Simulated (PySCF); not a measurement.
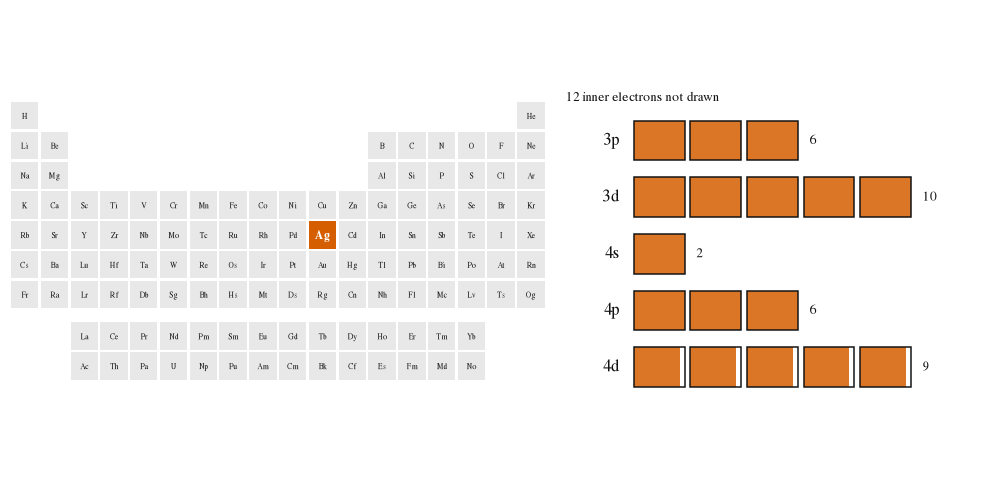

**Figure 1.** Left, the place of silver in the periodic table; right, the outer shells of the nominal configuration: a box for each of the 2l + 1 orbitals, shaded by the share of the shell that is filled, with the electron count at the right.

Run report: Ag²⁺, atomic calculation

System: Ag²⁺, configuration 1s2 2s2 2p6 3s2 3p6 3d10 4s2 4p6 4d9, multiplicity 2.
Method: unrestricted PBE0, aug-cc-pwCVTZ-PP with ECP28, scalar-relativistic core potential (PySCF).

**Results in brief**

```tsv
quantity	value
outcome	converged
total energy (valence electrons, under a core potential)	−145.835595 hartree
⟨S²⟩	0.751
⟨L²⟩	6.01
SCF iterations	7
hardware	1 CPU thread, shared host
CPU time	7.5 s (integrals apart)
```

**Input file**
```python
from pyscf import gto, scf, dft, mp, cc
mol = gto.M(atom="Ag 0 0 0", charge=2, spin=1, symmetry="D2h",
            basis="aug-cc-pwCVTZ-PP",
            ecp="aug-cc-pwCVTZ-PP")
mf = dft.UKS(mol, xc="PBE0")
mf.irrep_nelec = {'Ag': (3, 2), 'B1g': (1, 1), 'B2g': (1, 1), 'B3g': (1, 1), 'B1u': (1, 1), 'B2u': (1, 1), 'B3u': (1, 1)}
mf.kernel()
```

The script is an equivalent of what the driver set up; the driver started from orbitals of its own, so the log can be shorter than this script's would be, and it computed the properties (radii, ⟨L²⟩, response) afterwards. It held the occupations shell by shell, which the script's counts by irreducible representation don't always enforce.

**Log (extracts)**
```
damping factor = 0
level_shift factor = 0
DIIS = <class 'pyscf.scf.diis.CDIIS'>
diis_start_cycle = 1
diis_space = 10
diis_damp = 0
SCF conv_tol = 1e-09
SCF conv_tol_grad = None
number electrons alpha = 9  beta = 8
XC functionals = PBE0
    C. Adamo and V. Barone.,  J. Chem. Phys. 110, 6158 (1999)
    M. Ernzerhof and G. E. Scuseria.,  J. Chem. Phys. 110, 5029 (1999)
cycle= 1 E= -145.835217270106  delta_E= -0.00591  |g|= 0.0426  |ddm|= 0.131
cycle= 2 E= -145.835369569604  delta_E= -0.000152  |g|= 0.0335  |ddm|= 0.0345
cycle= 3 E= -145.835592398835  delta_E= -0.000223  |g|= 0.00324  |ddm|= 0.0164
cycle= 4 E= -145.835594796408  delta_E= -2.4e-06  |g|= 0.00036  |ddm|= 0.00186
cycle= 5 E= -145.835594947804  delta_E= -1.51e-07  |g|= 9e-05  |ddm|= 0.000785
cycle= 6 E= -145.835594959858  delta_E= -1.21e-08  |g|= 1.18e-05  |ddm|= 0.000282
cycle= 7 E= -145.835594959942  delta_E= -8.44e-11  |g|= 1.2e-06  |ddm|= 2.09e-05
converged SCF energy = -145.835594959942  <S^2> = 0.75127206  2S+1 = 2.0012717
```

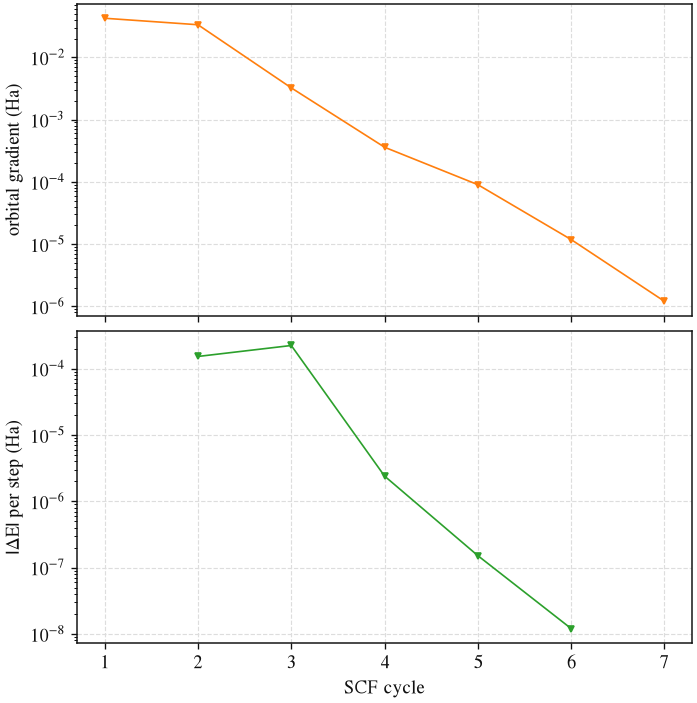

**Figure 2.** Convergence: orbital gradient and change of the energy from step to step (the smallest changes aren't drawn) against the SCF cycle. The residual falls at every step. It goes from 0.043 to 1.2×10⁻⁶ in 7 steps.

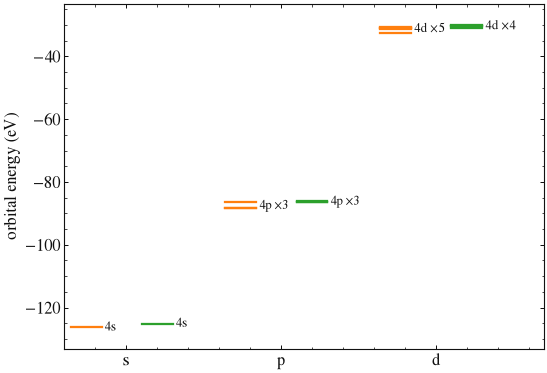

**Figure 3.** Orbital energies of the mean field, from the top down to −126.3 eV, by angular momentum, α spin at the left of each column and β at the right; ×n counts the orbitals under one label. The highest filled orbital is 4d β at −30.0 eV, the lowest empty one d β at −25.8 eV.
